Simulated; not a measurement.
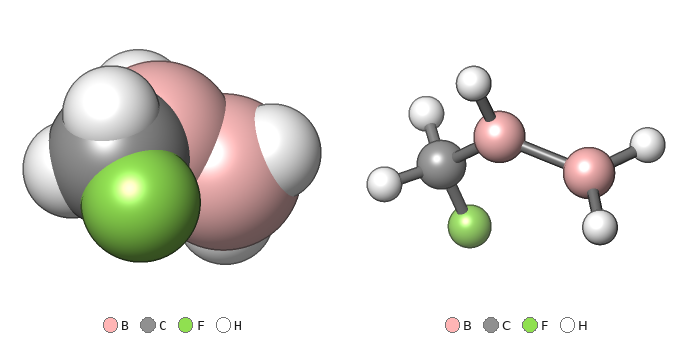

Both panels show the same species.

The computed structure is the end point of a PBE0-D4/def2-TZVP optimisation. No frequency run is at hand to confirm it as a minimum.

Describe the molecule.

Formula CH₅B₂F. This geometry has Cs symmetry. Coordination: 2 B trigonal planar; 1 C tetrahedral.

Run time: the PBE0-D4/def2-TZVP run behind this (9 atoms in its input) needed 16 s of wall time on 2 threads of Arm Neoverse V2. The host was shared with other jobs. The program was a development build.
